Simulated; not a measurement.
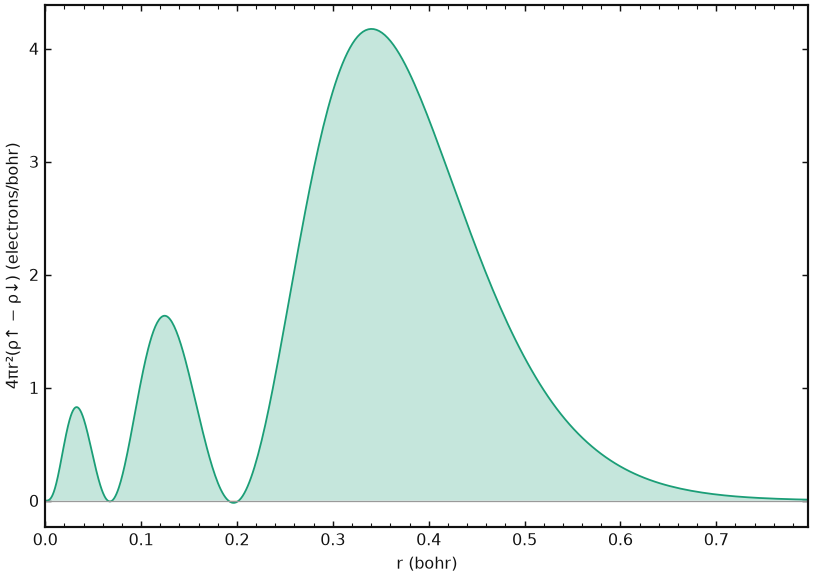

The polonium ion Po⁴⁹⁺; electrons: [Ar] 3d10 4s2 4p5 (high spin). All numbers are computed, not measured: scalar-relativistic Kohn-Sham, r2SCAN, spin-polarised, spherical densities, finite nucleus (the in-house radial solver).

```
Z 84
configuration [Ar] 3d10 4s2 4p5
relativity scalar-relativistic
functional r2scan,r2scan
spin polarised
nucleus finite rms 5.5628 fm
c 137.035999084
```

The plot shows the radial spin density.

> Describe it and give its main numbers.

The curve integrates to 1 unpaired electron, held by 4p (+1). Its largest value, 4.17 electrons/bohr, lies near r = 0.34 bohr. Regions of the opposite sign are negligible.

The run behind this took 0.15 s on one thread (processor not recorded).
